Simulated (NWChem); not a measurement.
**Single-point calculation of CH$_{3}$Cu (part 1 of 2)**

The run: single-point calculation of CH$_{3}$Cu. Method and program: B3LYP/STO-3G, RKS (NWChem 7.3.0).

The run did not end well.

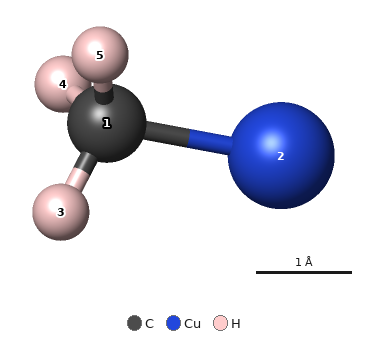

Figure 1. The structure as given in the input (ball-and-stick view, seen at a tilt; atoms are numbered from 1 in the order of the input). Sticks mark near contacts. Bond lengths as drawn: C–Cu 1.90 Å and C–H 1.09 Å.

### Input file
```
start struct
memory total 2200 mb
geometry units atomic noautosym nocenter noautoz
 C    6.90651435  -2.25682432  -1.54156298
 Cu   4.11599357  -4.13073344  -2.80752831
 H    7.70681336  -1.13992059  -3.07976225
 H    8.31398237  -3.57604213  -0.81201532
 H    6.24227562  -1.01765531  -0.03261667
 bqF     -0.476173    -0.932164     3.017704
 bqGe     0.245513    -0.140747    -0.070298
 bqCl    -2.646146     2.380337    -1.305045
 bqH      0.108886    -2.571502    -1.623464
 bqH      2.767920     1.264076    -0.018897
end
basis spherical bse
 C library STO-3G
 Cu library STO-3G
 H library STO-3G
 bqF library F STO-3G
 bqGe library Ge STO-3G
 bqCl library Cl STO-3G
 bqH library H STO-3G
end
dft
 xc b3lyp
 grid fine
 convergence energy 1e-08
 maxiter 100
 mulliken
 noprint "final vectors analysis"
end
task dft energy
```

Command:
```bash
nwchem struct.nw > struct.out
```

### What the program printed
```
Northwest Computational Chemistry Package (NWChem) 7.3.0
             --------------------------------------------------------

           Job information
           ---------------

    nwchem branch   = 7.3.0
    use scalapack   = T
    input           = struct.nw
    prefix          = struct.
    data base       = ./struct.db
    status          = startup
    nproc           =        1

           Memory information
           ------------------

    heap     =     72089598 doubles =      550.0 Mbytes
    stack    =     72089595 doubles =      550.0 Mbytes
    global   =    144179200 doubles =     1100.0 Mbytes (distinct from heap & stack)
    total    =    288358393 doubles =     2200.0 Mbytes
    verify   = yes
    hardfail = no

           Directory information
           ---------------------

  0 permanent = .
  0 scratch   = .

                                NWChem Input Module
                                -------------------

                             Geometry "geometry" -> ""
                             -------------------------

 Output coordinates in a.u. (scale by  1.000000000 to convert to a.u.)

  No.       Tag          Charge          X              Y              Z
 ---- ---------------- ---------- -------------- -------------- --------------
    1 C                    6.0000     6.90651435    -2.25682432    -1.54156298
    2 Cu                  29.0000     4.11599357    -4.13073344    -2.80752831
    3 H                    1.0000     7.70681336    -1.13992059    -3.07976225
    4 H                    1.0000     8.31398237    -3.57604213    -0.81201532
    5 H                    1.0000     6.24227562    -1.01765531    -0.03261667
    6 bqF                  0.0000    -0.47617300    -0.93216400     3.01770400
    7 bqGe                 0.0000     0.24551300    -0.14074700    -0.07029800
    8 bqCl                 0.0000    -2.64614600     2.38033700    -1.30504500
    9 bqH                  0.0000     0.10888600    -2.57150200    -1.62346400
   10 bqH                  0.0000     2.76792000     1.26407600    -0.01889700

      Atomic Mass
      -----------

      C                 12.000000
      Cu                62.929800
      H                  1.007825

 Effective nuclear repulsion energy (a.u.)      76.6428755163

            Nuclear Dipole moment (a.u.)
            ----------------------------
        X                 Y               Z
 ---------------- ---------------- ----------------
   183.0659709800  -139.0658337100   -94.5920931100

            XYZ format geometry
            -------------------
    10
 geometry
 C                     3.65477026    -1.19426009    -0.81576006
 Cu                    2.17809015    -2.18589016    -1.48568011
 H                     4.07827029    -0.60322004    -1.62974012
 H                     4.39957032    -1.89236014    -0.42970003
 H                     3.30327024    -0.53852004    -0.01726000
 bqF                  -0.25197992    -0.49327998     1.59690030
 bqGe                  0.12991989    -0.07448011    -0.03720010
 bqCl                 -1.40028026     1.25962019    -0.69060012
 bqH                   0.05761999    -1.36078035    -0.85910021
 bqH                   1.46472029     0.66892026    -0.00999986

 ==============================================================================
                                internuclear distances
 ------------------------------------------------------------------------------
       center one      |      center two      | atomic units |       a.u.
 ------------------------------------------------------------------------------
    2 Cu               |   1 C                |     3.59183  |     3.59183
    3 H                |   1 C                |     2.06253  |     2.06253
    4 H                |   1 C                |     2.06241  |     2.06241
    5 H                |   1 C                |     2.06244  |     2.06244
    7 bqGe             |   2 Cu               |     6.19621  |     6.19621
    7 bqGe             |   6 bqF              |     3.26847  |     3.26847
    8 bqCl             |   6 bqF              |     5.86239  |     5.86239
    8 bqCl             |   7 bqGe             |     4.03016  |     4.03016
    9 bqH              |   2 Cu               |     4.45983  |     4.45983
    9 bqH              |   6 bqF              |     4.95683  |     4.95683
    9 bqH              |   7 bqGe             |     2.88783  |     2.88783
    9 bqH              |   8 bqCl             |     5.67559  |     5.67559
   10 bqH              |   1 C                |     5.64298  |     5.64298
   10 bqH              |   2 Cu               |     6.22075  |     6.22075
   10 bqH              |   5 H                |     4.15664  |     4.15664
   10 bqH              |   6 bqF              |     4.95667  |     4.95667
   10 bqH              |   7 bqGe             |     2.88768  |     2.88768
   10 bqH              |   8 bqCl             |     5.67559  |     5.67559
   10 bqH              |   9 bqH              |     4.93526  |     4.93526
 ------------------------------------------------------------------------------
                         number of included internuclear distances:         19
 ==============================================================================

 ==============================================================================
                                 internuclear angles
 ------------------------------------------------------------------------------
        center 1       |       center 2       |       center 3       |  degrees
 ------------------------------------------------------------------------------
    2 Cu               |   1 C                |   3 H                |   108.73
    2 Cu               |   1 C                |   4 H                |   108.73
    2 Cu               |   1 C                |   5 H                |   108.73
    2 Cu               |   1 C                |  10 bqH              |    81.42
    3 H                |   1 C                |   4 H                |   110.21
    3 H                |   1 C                |   5 H                |   110.20
    3 H                |   1 C                |  10 bqH              |    98.51
    4 H                |   1 C                |   5 H                |   110.20
    4 H                |   1 C                |  10 bqH              |   143.53
    1 C                |   5 H                |  10 bqH              |   126.97
    1 C                |   2 Cu               |   7 bqGe             |    89.64
    1 C                |   2 Cu               |   9 bqH              |   114.97
    2 Cu               |   1 C                |  10 bqH              |    81.42
    2 Cu               |   9 bqH              |   7 bqGe             |   113.24
    2 Cu               |   7 bqGe             |  10 bqH              |    77.03
    2 Cu               |   9 bqH              |  10 bqH              |    82.76
    1 C                |   5 H                |  10 bqH              |   126.97
    6 bqF              |   7 bqGe             |   8 bqCl             |   106.41
    6 bqF              |   7 bqGe             |   9 bqH              |   107.09
    6 bqF              |   7 bqGe             |  10 bqH              |   107.09
    6 bqF              |   9 bqH              |   8 bqCl             |    66.52
    6 bqF              |  10 bqH              |   8 bqCl             |    66.52
    6 bqF              |  10 bqH              |   9 bqH              |    60.14
    2 Cu               |   7 bqGe             |   6 bqF              |   113.54
    2 Cu               |   7 bqGe             |   8 bqCl             |   135.70
    7 bqGe             |   9 bqH              |   2 Cu               |   113.24
    2 Cu               |   7 bqGe             |  10 bqH              |    77.03
    6 bqF              |   7 bqGe             |   8 bqCl             |   106.41
    6 bqF              |   7 bqGe             |   9 bqH              |   107.09
    6 bqF              |   7 bqGe             |  10 bqH              |   107.09
    8 bqCl             |   7 bqGe             |   9 bqH              |   109.14
    8 bqCl             |   7 bqGe             |  10 bqH              |   109.14
    9 bqH              |   7 bqGe             |  10 bqH              |   117.41
    8 bqCl             |   7 bqGe             |   6 bqF              |   106.41
    8 bqCl             |   9 bqH              |   6 bqF              |    66.52
    8 bqCl             |  10 bqH              |   6 bqF              |    66.52
    8 bqCl             |   7 bqGe             |   9 bqH              |   109.14
    8 bqCl             |   7 bqGe             |  10 bqH              |   109.14
    8 bqCl             |   9 bqH              |  10 bqH              |    64.23
    2 Cu               |   9 bqH              |   6 bqF              |   118.05
    2 Cu               |   9 bqH              |   7 bqGe             |   113.24
    2 Cu               |   9 bqH              |   8 bqCl             |   139.12
    2 Cu               |   9 bqH              |  10 bqH              |    82.76
    9 bqH              |   7 bqGe             |   6 bqF              |   107.09
    6 bqF              |   9 bqH              |   8 bqCl             |    66.52
    9 bqH              |  10 bqH              |   6 bqF              |    60.14
    9 bqH              |   7 bqGe             |   8 bqCl             |   109.14
    9 bqH              |   7 bqGe             |  10 bqH              |   117.41
    8 bqCl             |   9 bqH              |  10 bqH              |    64.23
   10 bqH              |   1 C                |   2 Cu               |    81.42
   10 bqH              |   5 H                |   1 C                |   126.97
    1 C                |  10 bqH              |   6 bqF              |   111.64
    1 C                |  10 bqH              |   7 bqGe             |   109.41
    1 C                |  10 bqH              |   8 bqCl             |   139.57
    1 C                |  10 bqH              |   9 bqH              |    79.78
    2 Cu               |  10 bqH              |   5 H                |    48.80
    2 Cu               |  10 bqH              |   6 bqF              |    91.85
   10 bqH              |   7 bqGe             |   2 Cu               |    77.03
    2 Cu               |  10 bqH              |   8 bqCl             |   106.00
   10 bqH              |   9 bqH              |   2 Cu               |    82.76
    5 H                |  10 bqH              |   6 bqF              |   107.81
    5 H                |  10 bqH              |   7 bqGe             |   117.58
    5 H                |  10 bqH              |   8 bqCl             |   154.76
    5 H                |  10 bqH              |   9 bqH              |    91.30
   10 bqH              |   7 bqGe             |   6 bqF              |   107.09
    6 bqF              |  10 bqH              |   8 bqCl             |    66.52
    6 bqF              |  10 bqH              |   9 bqH              |    60.14
   10 bqH              |   7 bqGe             |   8 bqCl             |   109.14
   10 bqH              |   7 bqGe             |   9 bqH              |   117.41
   10 bqH              |   9 bqH              |   8 bqCl             |    64.23
 ------------------------------------------------------------------------------
                            number of included internuclear angles:         70
 ==============================================================================

                      Basis "ao basis" -> "" (spherical)
                      -----
  [basis functions not shown]

 Summary of "ao basis" -> "" (spherical)
 ------------------------------------------------------------------------------
       Tag                 Description            Shells   Functions and Types
 ---------------- ------------------------------  ------  ---------------------
 C                           STO-3G                  3        5   2s1p
 Cu                          STO-3G                  8       18   4s3p1d
 H                           STO-3G                  1        1   1s
 bqF                         STO-3G                  3        5   2s1p
 bqGe                        STO-3G                  8       18   4s3p1d
 bqCl                        STO-3G                  5        9   3s2p
 bqH                         STO-3G                  1        1   1s

                                 NWChem DFT Module
                                 -----------------

 Summary of "ao basis" -> "ao basis" (spherical)
 ------------------------------------------------------------------------------
       Tag                 Description            Shells   Functions and Types
 ---------------- ------------------------------  ------  ---------------------
 C                           STO-3G                  3        5   2s1p
 Cu                          STO-3G                  8       18   4s3p1d
 H                           STO-3G                  1        1   1s
 bqF                         STO-3G                  3        5   2s1p
 bqGe                        STO-3G                  8       18   4s3p1d
 bqCl                        STO-3G                  5        9   3s2p
 bqH                         STO-3G                  1        1   1s

  Caching 1-el integrals
  itol2e modified to match energy
  convergence criterion.
  tol_rho modified to match energy
  convergence criterion.

            General Information
            -------------------
          SCF calculation type: DFT
          Wavefunction type:  closed shell.
          No. of atoms     :    10
          No. of electrons :    38
           Alpha electrons :    19
            Beta electrons :    19
          Charge           :     0
          Spin multiplicity:     1
          Use of symmetry is: off; symmetry adaption is: off
          Maximum number of iterations: 100
          AO basis - number of functions:    60
                     number of shells:    32
          Convergence on energy requested:  1.00D-08
          Convergence on density requested:  1.00D-05
          Convergence on gradient requested:  5.00D-04

              XC Information
              --------------
                         B3LYP Method XC Potential
                     Hartree-Fock (Exact) Exchange  0.200
                        Slater Exchange Functional  0.800 local
                    Becke 1988 Exchange Functional  0.720 non-local
              Lee-Yang-Parr Correlation Functional  0.810
                  VWN I RPA Correlation Functional  0.190 local

             Grid Information
             ----------------
          Grid used for XC integration:  fine
          Radial quadrature: Mura-Knowles
          Angular quadrature: Lebedev.
          Tag              B.-S. Rad. Rad. Pts. Rad. Cut. Ang. Pts.
          ---              ---------- --------- --------- ---------
          C                   0.70       70          10.0       590
          Cu                  1.35      140          11.0       974
          H                   0.35       60          11.0       590
          bqF                 0.50       70          11.0       590
          bqGe                1.25      140          11.0       974
          bqCl                1.00      123          13.0       770
          bqH                 0.35       60          11.0       590
          Grid pruning is: on
          Number of quadrature shells:   843
          Spatial weights used:  Erf1

          Convergence Information
          -----------------------
          Convergence aids based upon iterative change in
          total energy or number of iterations.
          Levelshifting, if invoked, occurs when the
          HOMO/LUMO gap drops below (HL_TOL):  1.00D-02
          DIIS, if invoked, will attempt to extrapolate
          using up to (NFOCK): 10 stored Fock matrices.
```

Time and hardware: the NWChem run behind this (5 atoms in its input) was stopped at its time limit after 77 s of wall time on one thread of Intel Xeon 6975P-C (Granite Rapids). The host was shared, so the time is rough.
